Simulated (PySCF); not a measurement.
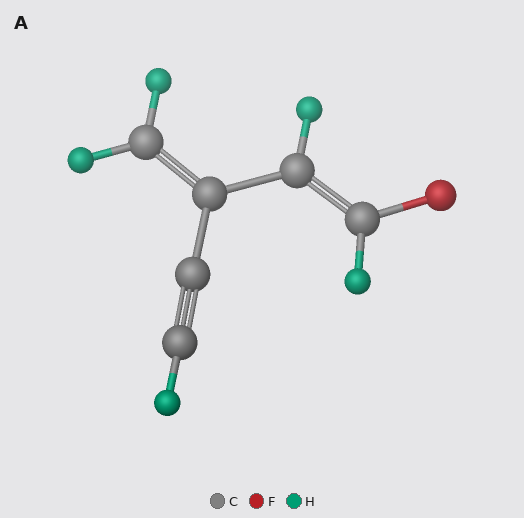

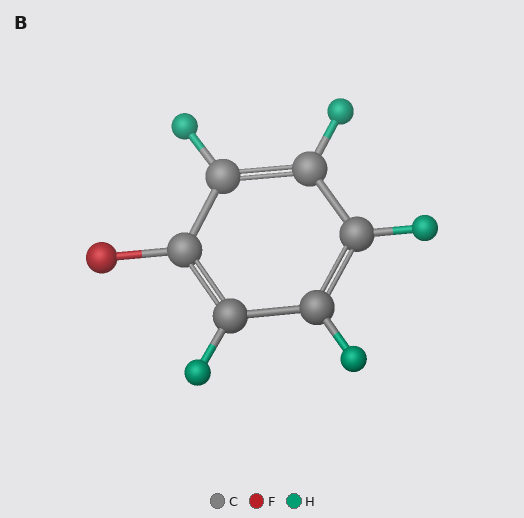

2 stationary structures of one formula. Geometries: PBE0-D3(BJ)/def2-SVP. Electronic energies: PBE0-D3(BJ)/def2-SVP (PySCF 2.14.0), without zero-point energy. No frequency run is at hand to confirm each as a minimum. Each is one conformer, not always the lowest.

Rank them by energy, lowest first.

B is lowest; A lies 3.482 eV above it. A is `C#CC(=C)/C=C/F`, B is `Fc1ccccc1`.

Timing: of two timed runs behind this (PBE0-D3(BJ)/def2-SVP geometry optimisation), the shorter took 35 s of wall time and the longer 49 s, on one thread of Arm Neoverse V1. Shared hosts.
